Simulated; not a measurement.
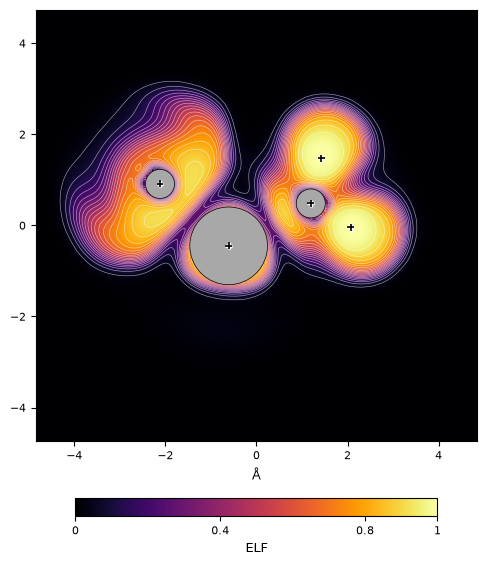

The electron localisation function on a plane through atoms (crosses mark nuclei in the plane; grey discs cover the cores).

These are results of isolated molecule in a Gaussian basis; Kohn-Sham density functional theory, functional PBE0, not measurements.

Candidates:
A. C₂H₁₀N₂Zr
B. C₂H₆FMoNO
C. Cl₃H₃OSiSn

Which system is this?

Candidate A: C₂H₁₀N₂Zr on the plane of atoms N3, Zr5 and N4, which holds N, Zr and H. Zr–N (2.03 Å): the ELF peaks at about 0.90 in the valence shell of N, 0.6 Å from its nucleus, and is about 0.30 at the midpoint. N–H (1.02 Å): the ELF climbs to about 1 towards the hydrogen, as it does in any bond to H: an ordinary covalent bond to hydrogen.

Time and hardware: 3 timed runs behind this (inputs of 9 to 15 atoms) needed 7.5 to 9.3 s of wall time each, on 2 threads of Arm Neoverse V1 or Arm Neoverse V2. The hosts were shared, so the times are rough. The program was a development build.
